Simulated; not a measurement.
**TiO2 monolayer (2H): following an unstable mode**

Which phase does TiO2 monolayer (2H) fall into along its unstable mode, and how much energy does it gain?

Program: an electronic-structure code. Level of theory: DFT PBE, scalar-relativistic, plane waves, PAW. Results are calculated unless marked as measured.

## (1) The structure

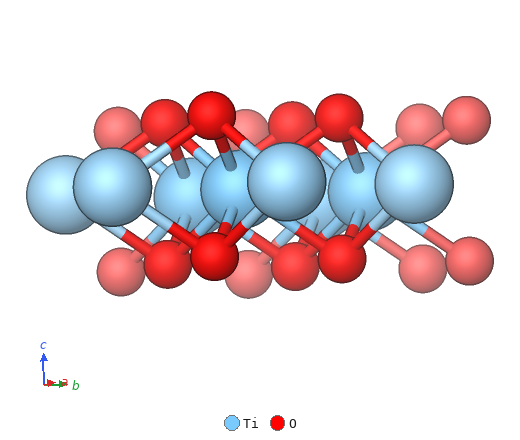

Start, viewed slightly off an axis; titanium blue, oxygen red. 2×2×1 cells are drawn. Some periodic images of atoms are drawn too.

The cell holds 3 atoms: 1 Ti and 2 O. Cell: a = 2.882 Å, b = 2.882 Å, c = 28.700 Å, α = 90.0°, β = 90.0°, γ = 120.0°. Vacuum lies along c.

## (2) The dispersion

The cell comes from relaxations at this level that are not shown. Stability and thermal properties need the whole zone. Linear response on a 6×6×1 q mesh gives force constants as far as a supercell of that size would, and the tensors from the zone-centre run are typed in so that the long-range dipole term is interpolated apart.

input.yaml reads:

```yaml
crystal:
  lattice:
    - [2.8820051933, 0.0, 0.0]
    - [-1.4410025967, 2.4958897113, 0.0]
    - [0.0, 0.0, 28.7]
  atoms:
    - { symbol: Ti, position: [0.3333333333, 0.6666666667, 0.3484320557] }
    - { symbol: O, position: [0.6666666667, 0.3333333333, 0.3876845417] }
    - { symbol: O, position: [0.6666666667, 0.3333333333, 0.3091795698] }
  periodic: [true, true, false]
kpoints:
  mp_grid: { grid: [12, 12, 1] }
hamiltonian:
  xc: pbe
scf:
  occupations: { method: fixed }
output:
  eigenvalues: true
phonons:
  method: dfpt
  qmesh: [6, 6, 1]
  temperatures: { t_max: 1000, t_step: 50 }
  qpath:
    path:
      - [0.0, 0.0, 0.0]
      - [0.5, 0.0, 0.0]
      - [0.33333333, 0.33333333, 0.0]
      - [0.0, 0.0, 0.0]
    npoints: 10
  isolated: true
  non_analytic_term:
    high_frequency_dielectric_tensor: [[1.9722, 0.0, 0.0], [0.0, 1.9722, 0.0], [0.0, 0.0, 1.1176]]
    born_effective_charges:
      - { species: Ti, tensor: [[4.9124, 0.0, 0.0], [0.0, 4.9124, 0.0], [0.0, 0.0, 0.6271]] }
      - { species: O, tensor: [[-2.4562, 0.0, 0.0], [0.0, -2.4562, 0.0], [0.0, 0.0, -0.3136]] }
      - { species: O, tensor: [[-2.4562, 0.0, 0.0], [0.0, -2.4562, 0.0], [0.0, 0.0, -0.3136]] }
    source: "zone-centre run at this cell"
```

Launch:

```console
dft run input.yaml --threads 8 --pin off --max-ram 14336MiB --backend cpu --events-out ev --progress --plain --runs-dir out
```

Numbers of over 12 decimals in the logs are rounded to 6 here.

Output:

```text
Warning: phonons: the dynamical matrix that this run interpolates holds no multipole term above the dipole-dipole one, and a site of this crystal is no centre of inversion, so its interpolated transverse optical and acoustic branches and sound speeds can stay off near Gamma, and the density of states and the thermodynamics with them. What a run solves at a wave vector of phonons.qpoints, Gamma apart, where the deck admits one, is free of this, and under fd what a larger phonons.supercell samples
Warning: crystal.symmetry: narrowed to the stabiliser of the run's FFT grids — unitary ops 12 → 6. A phonons.method: dfpt run fills in the rows of the dynamical matrix that it does not solve by its symmetry operations, which is exact only for operations that map its FFT grids onto themselves: filled in by any other, the frequencies could depend on the order in which like atoms are typed, or, by more than the grids' own error, on where the crystal sits among the grids' points. Excluded: 6 operations. The run can therefore solve more perturbations, solve them on more k-points, or both, and cost more. [rest of the remark cut]
Engine: dft, aarch64-unknown-linux-gnu
Pseudopotentials: kind: paw
Pseudopotential: Ti, paw, valence charge 12, recommended cutoff 420 eV (normal), Ti.paw
Pseudopotential: O, paw, valence charge 6, recommended cutoff 420 eV (normal), O.paw
Functional definition: PBE
  parameter kappa = 0.804
  parameter beta = 0.066725
  exchange = pbe_x(kappa = kappa, mu = beta*pi^2/3)
  correlation = pbe_c(beta = beta)
Crystal: 3 atoms, lattice volume = 206.444 Å³
Basis set: ecut = 420 eV, 4055 PW (Γ), exchange–correlation on 40×40×384 points (8 copies of the dense FFT grid, shifted against one another)
Bands: 16, of which v1, the nominal top of the filled ones, is band 12 counted from 1 (11 counted from 0)
Symmetry: 12 space group operations
k-points: 19 of 144 (irreducible under 6 space group operations, time reversal used)
Non-local potential: Ti, projectors of the file, l = 0: 3, l = 1: 2, l = 2: 3, l = 3: 1
Non-local potential: O, projectors of the file, l = 0: 2, l = 1: 2, l = 2: 1
PAW form: soft (Blöchl's): semilocal exchange-correlation on the pseudo side does not see the compensation charge
PAW one-centre angular grid: Ti, 590 points (default); XC on 64 Gauss nodes
PAW one-centre angular grid: O, 110 points (default); XC on 64 Gauss nodes
Initial density: superposition of atomic densities (neutral atoms: chi_scale 0, normalization atom), corrected by the library's trained network
Initial wavefunctions: pseudopotential atomic-orbital guess
Functional: x = pbe(κ = 0.804, μ = 0.219515), c = pbe(β = 0.066725)
SCF iter   1: F=—  HF=-3636.968076 eV  |F-HF|=—  |Δ(HF+E_count)|=         —  Δρ=6.03e-3  dr2=4.46e-2  ethr=1.77e-3  ⟨swp⟩=6.9  Hψ=1910  notcnv=0  defer=24
preconditioner: auto → none  [insulator: Δε(μ)=1.337 eV  Ē_g=9.703 eV  n_scr=16 (ndim 8)  ℏωp=10.3 eV  f_vac=0.819  ε∞_Penn≈2.1]
SCF iter   2: F=—  HF=-3636.966511 eV  |F-HF|=—  |Δ(HF+E_count)|=   1.56e-3  Δρ=5.74e-3  dr2=6.95e-2  ethr=1.86e-4  ⟨swp⟩=3.7  Hψ=858  notcnv=0  defer=36
SCF iter   3: F=—  HF=-3636.961776 eV  |F-HF|=—  |Δ(HF+E_count)|=   4.73e-3  Δρ=3.91e-3  dr2=3.62e-2  ethr=1.86e-4  ⟨swp⟩=3.1  Hψ=549  notcnv=0  defer=36
SCF iter   4: F=—  HF=-3636.957159 eV  |F-HF|=—  |Δ(HF+E_count)|=   4.62e-3  Δρ=1.93e-3  dr2=9.02e-3  ethr=1.51e-4  ⟨swp⟩=2.4  Hψ=418  notcnv=0  defer=33
SCF iter   5: F=—  HF=-3636.956559 eV  |F-HF|=—  |Δ(HF+E_count)|=   6.00e-4  Δρ=2.91e-4  dr2=6.55e-5  ethr=3.76e-5  ⟨swp⟩=2.8  Hψ=510  notcnv=0  defer=37
SCF iter   6: F=—  HF=-3636.956627 eV  |F-HF|=—  |Δ(HF+E_count)|=   6.75e-5  Δρ=9.48e-5  dr2=7.13e-6  ethr=2.73e-7  ⟨swp⟩=3.3  Hψ=697  notcnv=0  defer=38
SCF iter   7: F=—  HF=-3636.956640 eV  |F-HF|=—  |Δ(HF+E_count)|=   1.36e-5  Δρ=7.72e-5  dr2=1.18e-5  ethr=2.97e-8  ⟨swp⟩=3.5  Hψ=671  notcnv=0  defer=36
SCF iter   8: F=—  HF=-3636.956637 eV  |F-HF|=—  |Δ(HF+E_count)|=   3.13e-6  Δρ=3.87e-5  dr2=2.88e-6  ethr=2.97e-8  ⟨swp⟩=2.2  Hψ=352  notcnv=0  defer=33
SCF iter   9: F=—  HF=-3636.956641 eV  |F-HF|=—  |Δ(HF+E_count)|=   3.84e-6  Δρ=3.51e-6  dr2=2.82e-8  ethr=1.20e-8  ⟨swp⟩=2.7  Hψ=505  notcnv=0  defer=32
SCF iter  10: F=—  HF=-3636.956710 eV  |F-HF|=—  |Δ(HF+E_count)|=   6.87e-5  Δρ=2.24e-6  dr2=5.26e-9  ethr=1.17e-10  ⟨swp⟩=3.7  Hψ=697  notcnv=0  defer=29
SCF iter  11: F=—  HF=-3636.956710 eV  |F-HF|=—  |Δ(HF+E_count)|=  1.16e-10  Δρ=1.42e-6  dr2=3.29e-9  ethr=2.19e-11  ⟨swp⟩=2.6  Hψ=537  notcnv=0  defer=29
SCF iter  12: F=—  HF=-3636.956710 eV  |F-HF|=—  |Δ(HF+E_count)|=  5.32e-10  Δρ=2.60e-7  dr2=1.17e-10  ethr=1.37e-11  ⟨swp⟩=3.4  Hψ=556  notcnv=0  defer=29
SCF iter  13: F=-3636.956710 eV  HF=-3636.956710 eV  |F-HF|=2.50e-11  |Δ(HF+E_count)|=  6.37e-12  Δρ=4.79e-8  dr2=6.17e-12  ethr=1.00e-12  ⟨swp⟩=14.3  Hψ=2985  notcnv=0
SCF 1 converged in 13 iterations: F = -3636.956710 eV  dr2 = 6.17e-12
  greatest PAW one-centre occupation: 0.999 electrons in one spin orbital (limit 2), on the Ti atom at site 0 (counted from 0), in its partial waves of l = 0
NSCF: frozen V_eff on 19 k-points
NSCF: frozen V_eff on 43 k-points
DFPT response loops at q = (0, 0, 0) (fractional): preconditioner auto → none (the input reference at scf.mixing.eps_inf says where Resta's filter doesn't serve); β = 0.50; Broyden in place of MSR1
NSCF: frozen V_eff on 156 k-points
DFPT response loops at q = (0, 0.166667, 0) (fractional): mixed as the last ones told, above
NSCF: frozen V_eff on 156 k-points
DFPT response loops at q = (0, 0.333333, 0) (fractional): mixed as the last ones told, above
NSCF: frozen V_eff on 86 k-points
DFPT response loops at q = (0, -0.5, 0) (fractional): mixed as the last ones told, above
NSCF: frozen V_eff on 288 k-points
DFPT response loops at q = (0.166667, 0.166667, 0) (fractional): mixed as the last ones told, above
NSCF: frozen V_eff on 288 k-points
DFPT response loops at q = (0.166667, 0.333333, 0) (fractional): mixed as the last ones told, above
NSCF: frozen V_eff on 156 k-points
DFPT response loops at q = (0.333333, 0.333333, 0) (fractional): mixed as the last ones told, above
SCF converged after 13 iterations
Free energy (F): -3636.956710 eV
Harris-Foulkes:  -3636.956710 eV  (|F-HF|=2.50e-11)
Internal energy: -3636.956710 eV  (E = F + TS)
E sigma→0 (E₀):  -3636.956710 eV
Fermi energy:    -8.542223 eV
--- Per-component energies (eV) ---
  E_band       = -612.657302
  E_kinetic    = 621.700551
  E_local      = -45814.778473  (includes V_loc(G=0)·N_el)
  E_nonlocal   = 99.745922
  E_hartree    = 22515.054983
  E_xc         = -245.739178
  E_vxc        = -311.135434  (∫ρ·V_xc dr)
  E_paw        = -1361.026067  (= ΣΔE_a)
  E_vpaw       = -238.305101  (= ΣTr[D̂ρ^β])
  E_aug_tail   = 0.004991  (compensation charges beyond the density's cutoff)
  E_ewald      = 20548.080560
  E_smearing   = -0.000000  (= −TS)
  E_closure    = 0.000000  (closes the sum)
  Σ components = -3636.956710   (vs F -3636.956710, Δ=0.00e0)
--- Band table (eV; the first three rows and the last of 19) ---
  k-point 0: bands = [... 8 lower, -11.4358, -10.1053, -10.1053, -8.7734, -5.3960, -4.3285, -4.3285, -4.2901]
  k-point 1: bands = [... 8 lower, -11.3505, -10.2772, -10.2103, -8.6855, -5.6234, -4.3864, -4.3227, -4.2089]
  k-point 2: bands = [... 8 lower, -11.1147, -10.6560, -10.4762, -8.5793, -6.1480, -4.4184, -4.4054, -4.0800]
  k-point 18: bands = [... 8 lower, -11.6520, -11.5360, -10.2479, -8.9477, -7.1766, -5.5715, -3.6424, -3.5689]
--- Phonons (Γ-DFPT): 6 representative perturbations + reference (Σ response iterations 33) ---
  ASR residual: 8.969e-5 → 0.000e0 eV/Å²; symmetrization residual: 6.086e-6 eV/Å²
  The last average, over the group as it would stand without the narrowing to the FFT grids, took up to 1.763e-6 eV/Å² of the zone centre's force constants
  ASR residual per site (eV/Å²): 4.97e-5 8.97e-5 4.78e-5
  Γ frequencies (cm⁻¹): -300.59 -300.59 0.00 0.00 0.00 404.46 404.46 602.86 717.76
--- Phonons (arbitrary-q DFPT): 7 irreducible q on the 6×6×1 mesh ---
  q = [0.0000, 0.0000, 0.0000] (star 1, of the zone-centre solve; hermiticity 4.75e-7, symmetrization 5.35e-11, taken by the last average 6.88e-8): -300.59 -300.59 0.00 0.00 0.00 404.46 404.46 602.86 717.76
  q = [0.0000, 0.1667, 0.0000] (star 6, 9 solved perturbations on 78 of 144 k-point pairs; hermiticity 3.85e-7, symmetrization 7.24e-11, taken by the last average 6.09e-8): -246.75 -244.98 65.10 111.47 214.13 389.09 540.90 627.19 714.30
  q = [0.0000, 0.3333, 0.0000] (star 6, 9 solved perturbations on 78 of 144 k-point pairs; hermiticity 1.92e-7, symmetrization 5.24e-9, taken by the last average 7.14e-8): -233.95 26.56 204.87 242.24 356.95 397.78 459.32 604.09 711.79
  q = [0.0000, -0.5000, 0.0000] (star 3, 9 solved perturbations on 43 of 144 k-point pairs; hermiticity 2.73e-5, symmetrization 1.38e-5, taken by the last average 1.36e-7): -259.70 178.92 249.71 315.26 335.25 423.54 514.47 544.43 709.96
  q = [0.1667, 0.1667, 0.0000] (star 6, 6 solved perturbations in 666 linear systems a pass and spin channel, the states on 144 of 144 k-point pairs; hermiticity 1.47e-7, symmetrization 7.34e-11, taken by the last average 6.36e-8): -233.25 -108.81 200.10 221.51 321.47 377.76 478.29 614.91 711.32
  q = [0.1667, 0.3333, 0.0000] (star 12, 9 solved perturbations on 144 of 144 k-point pairs: no pair is spared here; hermiticity 1.49e-7, symmetrization 0.00e0, taken by the last average 7.50e-8): -271.73 185.94 299.91 310.41 354.65 427.42 457.51 562.78 707.08
  q = [0.3333, 0.3333, 0.0000] (star 2, 6 solved perturbations in 327 linear systems a pass and spin channel, the states on 78 of 144 k-point pairs; hermiticity 2.54e-5, symmetrization 5.36e-6, taken by the last average 1.12e-7): -296.29 230.17 334.72 336.82 414.61 443.36 447.02 511.97 702.79
  sum rule: each row above includes the acoustic sum rule's correction from the zone centre's row sums; it moved no ω² by more than (1.23 cm⁻¹)²
  mesh force constants: q→R imaginary residual 4.79e-19; ASR residual 8.969e-5 → 0.000e0 eV/Å²; symmetrization residual 1.066e-14 eV/Å²
  interpolated dispersion: 31 rows × 9 modes
  density of states and harmonic sums: on the 30×30×1 q-mesh, interpolated from the force constants of a 6×6×1 supercell (with the dipole–dipole term of supplied tensors)
  largest difference from the sums on the solved wave vectors: F 1.38e-3 eV, S 5.99e-6 and C_V 4.53e-6 eV/K
  zero-point energy: 0.190241 eV/cell   skipped modes (ω ≤ 0): 131, of them read as no rigid motion or as one in doubt: 128 (1.388e0 modes/cell left out, lowest -300.59 cm⁻¹)   left out of the sums: 1.55e-1 of the cell's modes: C_V's classical limit lies that fraction below 3 k_B per atom; for a crystal, a wire or a layer, F and S can be off by more, and a phonons.interpolated_qmesh denser along its periods is the remedy for the sampling
```

Run time: 3.5 min. Hardware: 8 threads of Arm Neoverse V1, shared host; peak memory 1.5 GiB; 25 min of CPU time.

Numbers from this step:

```yaml
gap_on_the_k_mesh: 1.217 eV
sum_rule_residual_before_enforcement: 8.97e-5 eV/Å²
lowest_frequency_on_the_path: -300.6 cm⁻¹
point_group: -6m2
highest_frequency_on_the_path_or_at_a_solved_wavevector: 717.8 cm⁻¹
area_per_atom: 2.398 Å²
highest_optical_mode_at_the_zone_centre_no_lo_to_term: 717.8 cm⁻¹
lowest_optical_zone_centre_mode: -300.6 cm⁻¹
lowest_mode_on_the_q_mesh_acoustic_modes_at_gamma_apart: -300.6 cm⁻¹
```

Frequencies (cm⁻¹) solved at each irreducible wavevector; negative means imaginary. Frequencies by wavevector, by row:

```csv
q in reciprocal lattice units,star,mode 1,mode 2,mode 3,mode 4,mode 5,mode 6,mode 7,mode 8,mode 9
0 0 0,1,-300.6,-300.6,0,0,0,404.5,404.5,602.9,717.8
0 0.1667 0,6,-246.8,-245,65.1,111.5,214.1,389.1,540.9,627.2,714.3
0 0.3333 0,6,-233.9,26.6,204.9,242.2,356.9,397.8,459.3,604.1,711.8
0 -0.5 0,3,-259.7,178.9,249.7,315.3,335.2,423.5,514.5,544.4,710
0.1667 0.1667 0,6,-233.2,-108.8,200.1,221.5,321.5,377.8,478.3,614.9,711.3
0.1667 0.3333 0,12,-271.7,185.9,299.9,310.4,354.6,427.4,457.5,562.8,707.1
0.3333 0.3333 0,2,-296.3,230.2,334.7,336.8,414.6,443.4,447,512,702.8
```

Interpolated from a 6×6×1 q mesh, with the LO-TO term (at Γ the limit along the path; where Γ stands inside the path, tables give the limit on arrival). Phonon branches along the path, in cm⁻¹:

```csv
point,branch 1,branch 2,branch 3,branch 4,branch 5,branch 6,branch 7,branch 8,branch 9
Γ,-301,-301,0,0,0,404,404,603,718
M,-260,179,250,315,335,424,514,544,710
K,-296,230,335,337,415,443,447,512,703
Γ,-301,-301,0,0,0,404,404,603,718
```

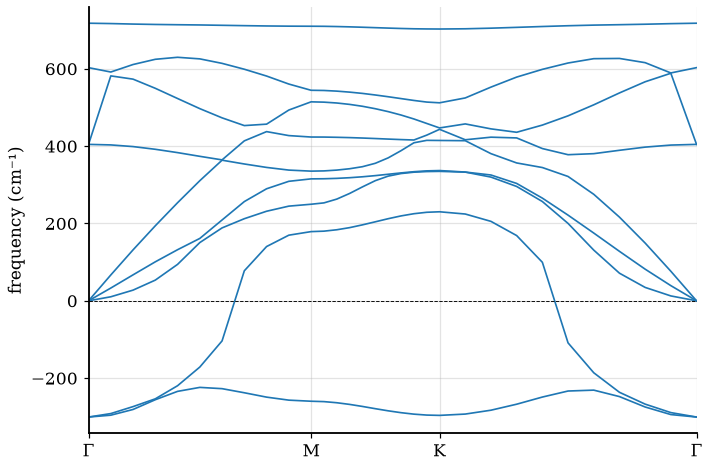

Phonon branches along the path.

Symmetry leaves 7 wavevectors to solve. The lowest mode among them, the acoustic zeros apart, lies at Γ and is imaginary, 300.6i cm⁻¹, so the energy falls along it.

## (3) The mode frozen in, largest atomic shift 0 Å

The mode followed lies at q = (0.333, 0.333, 0) with frequency 296.3i cm⁻¹, one of the unstable modes though not the softest. At small amplitude the distorted cell has space group no. 150 by a symmetry search on the positions. The undistorted cell that holds it gives the zero of energy on the same k mesh.

System of this step: TiO2 monolayer (2H). The cell holds 9 atoms: 3 Ti and 6 O. Its edges and angles: a = 4.992 Å, b = 4.992 Å, c = 28.700 Å, α = 90.0°, β = 90.0°, γ = 60.0°. It derives from TiO2. Vacuum lies along c.

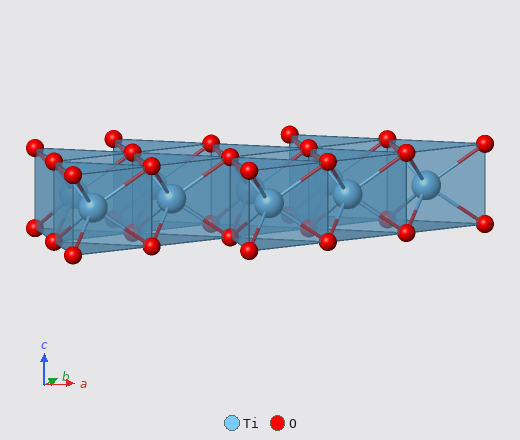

The cell of this step (titanium blue, oxygen red). 2×1×1 cells are drawn. Some periodic images of atoms are drawn too.

input.yaml reads:

```yaml
crystal:
  lattice:
    - [-4.32300779, -2.4958897113, 0.0]
    - [-4.32300779, 2.4958897113, 0.0]
    - [0.0, 0.0, -28.7]
  atoms:
    - { symbol: Ti, position: [0.3333333333, 0.0, 0.6515679443] }
    - { symbol: Ti, position: [0.0, 0.6666666667, 0.6515679443] }
    - { symbol: Ti, position: [0.6666666667, 0.3333333333, 0.6515679443] }
    - { symbol: O, position: [0.3333333333, 0.6666666667, 0.6123154583] }
    - { symbol: O, position: [0.0, 0.3333333333, 0.6123154583] }
    - { symbol: O, position: [0.6666666667, 1.0, 0.6123154583] }
    - { symbol: O, position: [0.3333333333, 0.6666666667, 0.6908204302] }
    - { symbol: O, position: [0.0, 0.3333333333, 0.6908204302] }
    - { symbol: O, position: [0.6666666667, 1.0, 0.6908204302] }
  periodic: [true, true, false]
kpoints:
  mp_grid: { grid: [6, 6, 1] }
hamiltonian:
  xc: pbe
scf:
  occupations: { method: gaussian, width: 0.02 }
output:
  forces: true
  stress: true
  eigenvalues: true
```

Output:

```text
[...]
Crystal: 9 atoms, lattice volume = 619.332 Å³
Basis set: ecut = 420 eV, 12149 PW (Γ), exchange–correlation on 72×72×384 points (8 copies of the dense FFT grid, shifted against one another)
Bands: 45, of which v1, the nominal top of the filled ones, is band 36 counted from 1 (35 counted from 0)
Symmetry: 36 space group operations
[...]
k-points: 7 of 36 (time reversal used)
[...]
k-point 0: bands = [... 32 lower, -10.1054, -8.9478, -8.9478, -8.7735, -7.1768, -7.1768, -5.5717, -5.5717, ... 5 higher]
  k-point 1: bands = [... 32 lower, -10.2459, -8.8578, -8.8437, -8.6633, -7.2736, -7.1960, -5.6924, -5.3522, ... 5 higher]
  k-point 2: bands = [... 32 lower, -10.2997, -8.7538, -8.6631, -8.5426, -7.3040, -7.0185, -6.3372, -4.9959, ... 5 higher]
  k-point 6: bands = [... 32 lower, -10.4519, -8.6530, -8.6530, -8.6530, -6.9872, -6.9872, -6.9872, -4.5756, ... 5 higher]
[key lines of the parts left out:]
SCF converged after 8 iterations
Free energy (F): -10910.870113 eV
Fermi energy:    -7.923317 eV
P = ½ c Tr σ = -0.0024 N/m
```

Elapsed: 2.8 s, on 8 threads; peak memory 1.2 GiB.

Numbers from this step:

```
gap on the k-mesh                : 1.239 eV
energy from the undistorted cell : 0 meV/atom
```

## (4) The mode frozen in, largest atomic shift 0.22 Å

The atoms are moved along the unstable eigenvector, the largest shift by 0.22 Å, with the cell fixed.

input.yaml reads:

```yaml
crystal:
  lattice:
    - [-4.32300779, -2.4958897113, 0.0]
    - [-4.32300779, 2.4958897113, 0.0]
    - [0.0, 0.0, -28.7]
  atoms:
    - { symbol: Ti, position: [0.3333333333, 0.0, 0.6515679443] }
    - { symbol: Ti, position: [0.0, 0.6666666667, 0.6592334495] }
    - { symbol: Ti, position: [0.6666666667, 0.3333333333, 0.643902439] }
    - { symbol: O, position: [0.3488434613, 0.6589116027, 0.6123154583] }
    - { symbol: O, position: [-0.0077547826, 0.3255780982, 0.6123154955] }
    - { symbol: O, position: [0.658911884, 1.0155100178, 0.6123154212] }
    - { symbol: O, position: [0.3178232054, 0.6744217306, 0.6908204302] }
    - { symbol: O, position: [0.0077547826, 0.3410885685, 0.6908204673] }
    - { symbol: O, position: [0.6744214493, 0.9844899822, 0.6908203931] }
  periodic: [true, true, false]
kpoints:
  mp_grid: { grid: [6, 6, 1] }
hamiltonian:
  xc: pbe
scf:
  occupations: { method: gaussian, width: 0.02 }
output:
  forces: true
  stress: true
  eigenvalues: true
```

Output:

```text
[...]
k-point 0: bands = [... 32 lower, -10.0575, -9.1330, -8.7202, -8.7202, -6.3726, -6.3726, -5.4895, -4.7591, ... 5 higher]
  k-point 1: bands = [... 32 lower, -10.1616, -8.9951, -8.6835, -8.6385, -6.5915, -6.4355, -5.3723, -4.8806, ... 5 higher]
  k-point 2: bands = [... 32 lower, -9.9655, -8.8373, -8.6422, -8.5281, -6.6904, -6.3788, -5.8099, -4.7494, ... 5 higher]
  k-point 6: bands = [... 32 lower, -10.2301, -8.7903, -8.7903, -8.4468, -6.5405, -6.2506, -6.2506, -4.5070, ... 5 higher]
[key lines of the parts left out:]
SCF converged after 8 iterations
Free energy (F): -10911.186638 eV
Fermi energy:    -7.570405 eV
P = ½ c Tr σ = 2.6850 N/m
```

The job ended after 3 s (8 threads; peak memory 1.2 GiB; 22 s of CPU time).

This step gave:

| Property | Result |
| --- | --- |
| gap on the k-mesh | 1.753 eV |
| energy from the undistorted cell | -35.17 meV/atom |

The energy, extrapolated to zero smearing, is -35.17 meV/atom against the undistorted cell.

(Continued in part 2 of 2.)

[Logs are printed without paths, hosts, clocks, repeated set-up lines and the standing remarks that a program may print on its own settings, such as how far it seeks lower states.]

[Hosts, paths, dates, database ids (printed as entryN), source tags and the programs' standing remarks are cut or masked in the printed files.]
